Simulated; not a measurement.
**CH5FSeSi2: single point in a Gaussian basis in Python**

A script is to give a single point in a Gaussian basis; the system is CH5FSeSi2. SMILES: FC[SiH]1[SiH2][Se]1.

All numbers are computed with an electronic-structure code through its Python package. Level of theory: r2SCAN0/def2-SVP.

## (1) The structure

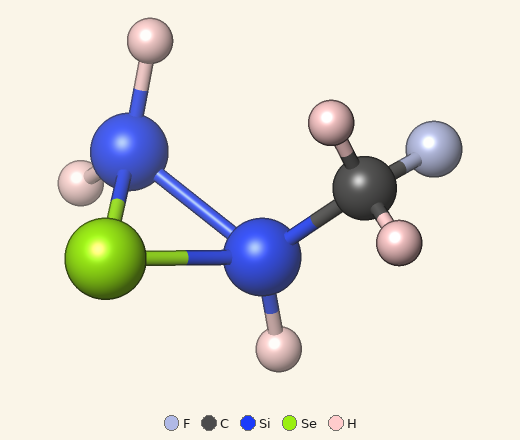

The structure that the script starts from, seen from a chosen angle (fluorine light blue, carbon dark grey, silicon blue, selenium green, hydrogen pink).

The script holds or builds the structure itself.

## (2) The script

Contents of energy_ch5fsesi2.py:

```python
"""Single point of CH5FSeSi2 in a Gaussian basis."""

from pathlib import Path

import dft as az


def main() -> None:
    ch5fsesi2 = (
        az.Crystal.molecule()
        .atom("F", [-2.2651, -0.0571, 0.7834])
        .atom("C", [-1.2571, 0.848, 0.5722])
        .atom("Si", [-0.1852, 0.1829, -0.7912])
        .atom("Si", [1.4726, -1.183, -0.041])
        .atom("Se", [2.0022, 0.942, -0.623])
        .atom("H", [-0.673, 0.9616, 1.5124])
        .atom("H", [-1.6113, 1.8496, 0.2783])
        .atom("H", [-0.6135, 0.0058, -2.1533])
        .atom("H", [1.8456, -2.1812, -0.9735])
        .atom("H", [1.3681, -1.4196, 1.4385])
    )

    calc = ch5fsesi2.calculation().basis(gaussian="def2-SVP").functional("r2scan0").accuracy("medium").orbitals()
    result = calc.run(runs_dir="ch5fsesi2_runs")
    report = result.report

    print(f"E = {report['free_energy_ev']:.6f} eV = {report['free_energy_ev'] / 27.211386246:.7f} Ha")
    print("converged:", report["converged"], " doubts:", report["published_state_doubts"] or "none")

    lines = Path(report["orbitals_path"]).read_text().splitlines()
    field_of = lambda key: [line.split("=")[1].strip() for line in lines if line.startswith(key)]
    orbitals = [(27.211386 * float(e), s, float(n)) for e, s, n in zip(field_of("Ene="), field_of("Spin="), field_of("Occup="))]
    homo = max(e for e, _, n in orbitals if n > 0.5)
    lumo = min(e for e, _, n in orbitals if n < 0.5)
    for e, spin, n in sorted(orbitals):
        if homo - 6 < e < lumo + 5:
            print(f"{spin:6s} {e:10.3f} eV  occupation {n:.0f}")


if __name__ == "__main__":
    main()
```

## (3) The calls as engine input

The engine receives this input:

```yaml
crystal:
  periodic: [false, false, false]
  atoms:
    - { symbol: F, position_ang: [-2.2651, -0.0571, 0.7834] }
    - { symbol: C, position_ang: [-1.2571, 0.848, 0.5722] }
    - { symbol: Si, position_ang: [-0.1852, 0.1829, -0.7912] }
    - { symbol: Si, position_ang: [1.4726, -1.183, -0.041] }
    - { symbol: Se, position_ang: [2.0022, 0.942, -0.623] }
    - { symbol: H, position_ang: [-0.673, 0.9616, 1.5124] }
    - { symbol: H, position_ang: [-1.6113, 1.8496, 0.2783] }
    - { symbol: H, position_ang: [-0.6135, 0.0058, -2.1533] }
    - { symbol: H, position_ang: [1.8456, -2.1812, -0.9735] }
    - { symbol: H, position_ang: [1.3681, -1.4196, 1.4385] }
accuracy: medium
basis:
  gaussian:
    orbitals: def2-SVP
hamiltonian:
  xc: r2scan0
output:
  orbitals: {}
```

## (4) Launch

Started as:

```bash
$ python energy_ch5fsesi2.py
```

Standard output:

```text
E = -84920.236720 eV = -3120.7611384 Ha
converged: True  doubts: none
Alpha     -12.892 eV  occupation 2
Alpha     -11.233 eV  occupation 2
Alpha     -10.631 eV  occupation 2
Alpha     -10.235 eV  occupation 2
Alpha      -9.540 eV  occupation 2
Alpha      -8.743 eV  occupation 2
Alpha      -7.207 eV  occupation 2
Alpha      -7.083 eV  occupation 2
Alpha      -0.204 eV  occupation 0
Alpha      -0.041 eV  occupation 0
Alpha       0.721 eV  occupation 0
Alpha       1.052 eV  occupation 0
Alpha       1.419 eV  occupation 0
Alpha       1.704 eV  occupation 0
Alpha       3.095 eV  occupation 0
Alpha       3.523 eV  occupation 0
Alpha       4.006 eV  occupation 0
Alpha       4.379 eV  occupation 0
```

Wall time 9.2 s (1 thread of Arm Neoverse V2, shared host); peak memory 0.37 GiB.

Lines on the test bed's own set-up are left out of the output.

## (5) The run's own record

From the engine's report, whether the script printed it or not:

```tsv
item	value
SCF cycles in all	17
orbitals	121
total energy (eV)	-84920.23672
```

## (6) The molecule's orbitals and density

The fields below are evaluated on a grid from the run's orbitals.

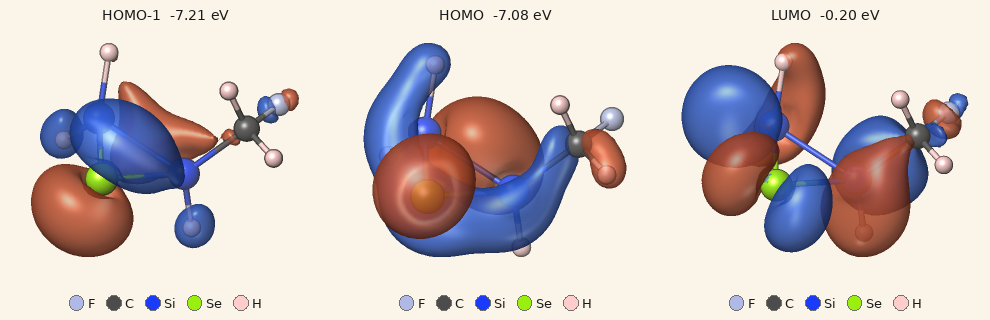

Frontier orbitals at r2SCAN0/def2-SVP; each surface holds 70 % of the orbital's density, blue and red mark the sign.

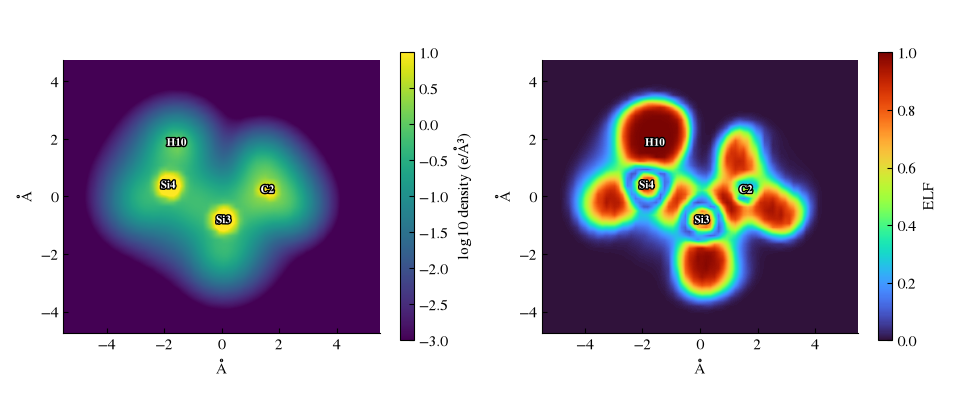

Density (left) and ELF (right) in a plane through or near 4 of the atoms.

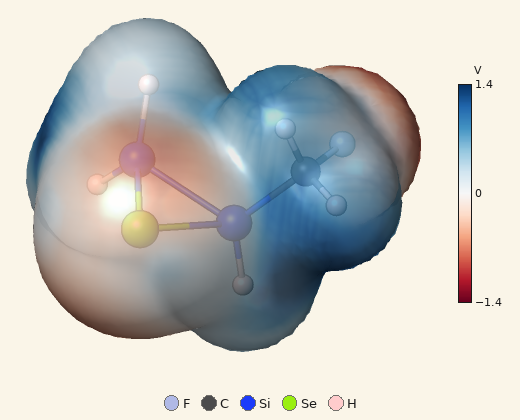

Electrostatic potential on the surface of density 0.002 e/bohr³; red is low, blue high. It runs from -0.85 V near F1 to 1.40 V near H7.

## (7) Outcome

| quantity | value |
| --- | --- |
| total energy | -84920.2367 eV |
| HOMO-LUMO gap of the mean field (r2SCAN0/def2-SVP) | 6.88 eV |

The run converged in 17 cycles with 121 orbitals. Reading the output:
- The geometry is a force-field or estimated start, not a minimum of this method, and the basis set is short of its limit.
- Alpha marks a spatial orbital of a restricted run, filled by both spins.
- Levels such as HOMO and LUMO are orbital energies: with these approximate functionals they aren't the ionisation energy and electron affinity, and their gap isn't the fundamental gap.
